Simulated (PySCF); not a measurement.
**C5H11OSi (doublet): density, localisation and related maps**

The calculation's input:

```
{"job": {"kind": "epr", "basis": "pcH-1"}, "charge": 0, "multiplicity": 2}
C      2.670935     0.716811     0.055673
Si     0.943750     0.363256     0.562753
C     -0.330710     1.369201    -0.454927
C     -1.710991     0.727804    -0.339501
O     -1.752935    -0.615522    -0.759107
C     -1.117932    -1.517953     0.115462
C      0.405337    -1.418692     0.106758
H      3.019517     0.608242    -0.956206
H      3.416686     1.049590     0.752847
H      0.726956     0.594390     2.000658
H     -0.393078     2.404158    -0.122651
H     -0.037339     1.379050    -1.504494
H     -2.070415     0.803602     0.699625
H     -2.425915     1.244733    -0.988131
H     -1.494143    -1.368652     1.140747
H     -1.436240    -2.508514    -0.226163
H      0.811871    -2.157045     0.796144
H      0.765889    -1.668141    -0.891144
```

Launched as:

```sh
OMP_NUM_THREADS=1 python probes_run.py task.json out
```

Geometry: GFN2-xTB.

These are results of UKS B3LYP, pcH-1 on C H O Si, non-relativistic, mean-field spin-orbit, GIAO (PySCF), not measurements.

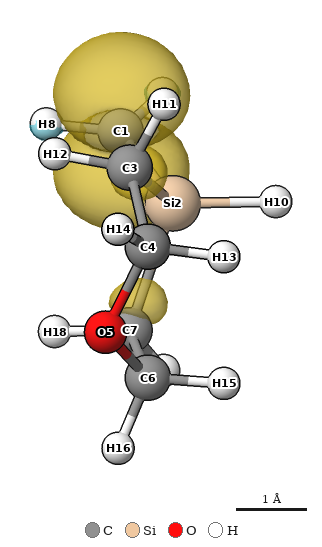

Figure 1. Isosurfaces of the spin density (α minus β) at +0.03 (yellow) and −0.03 e/Å³ (cyan), seen at an oblique angle.

> Describe the spin distribution.

The unpaired spin (1 electron) lies mostly on C1 (about 0.7), in electrons by Hirshfeld's partition.

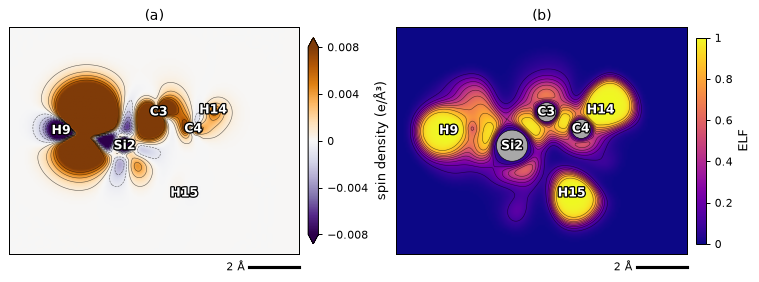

Figure 2. (a) spin density (α minus β); (b) electron localisation function on the plane of atoms Si2, C3 and C4. Grey discs cover the atomic cores in the ELF map.

> Read the bonding off the picture.

- Atoms in the plane: Si, C and H.
- C–C (1.53 Å): the ELF peaks at about 0.95 between the atoms; localised, covalent bonding.
- C–H (1.10 Å): the ELF climbs to about 1 towards the hydrogen, as it does in any bond to H; an ordinary covalent bond to hydrogen.
- C–Si (1.92 Å): the ELF peaks at about 0.95 between the atoms: a shared electron pair.

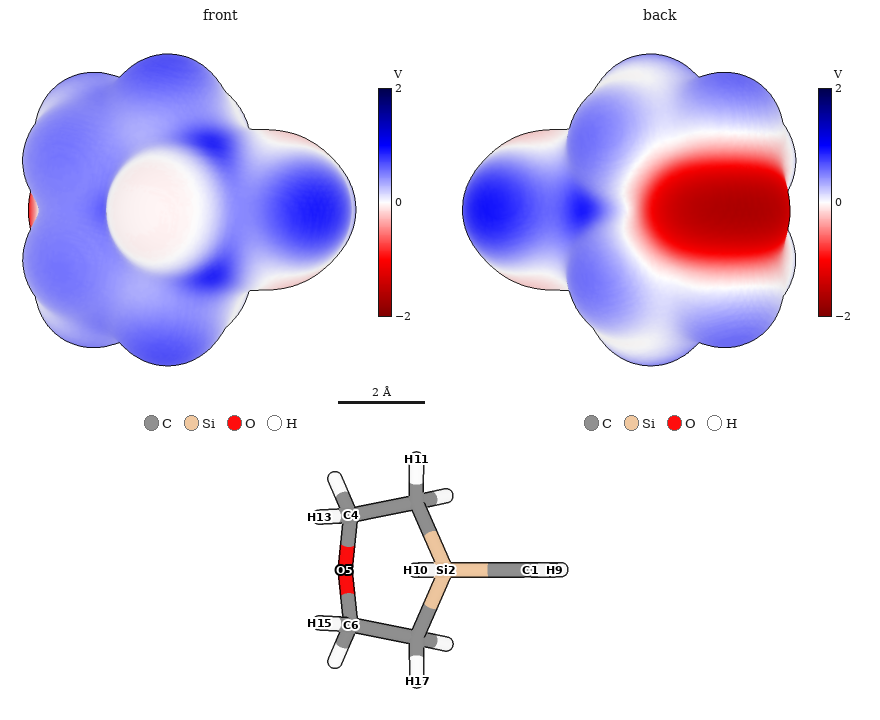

Figure 3. The molecular electrostatic potential painted on the density surface at 0.002 e/bohr³, seen from the front and from behind; the colour scale runs from red (negative) to blue (positive). The bare structure is drawn below in the same view.

> Which sites attract a positive test charge, and which a negative one?

A positive charge is drawn to the negative regions and a negative charge to the positive ones. The most negative region (about −1.6 V, or −37 kcal/mol for a unit charge) lies over O5, the most positive (about +0.9 V, or +21 kcal/mol for a unit charge) over Si2, H8 and H9. O5 is a likely acceptor of a hydrogen bond.

Run time: the PySCF run behind this (18 atoms in its input) took 1.8 min of wall time on one thread of Arm Neoverse V1, with a peak memory of 0.97 GiB. The host was shared, so the time is rough.
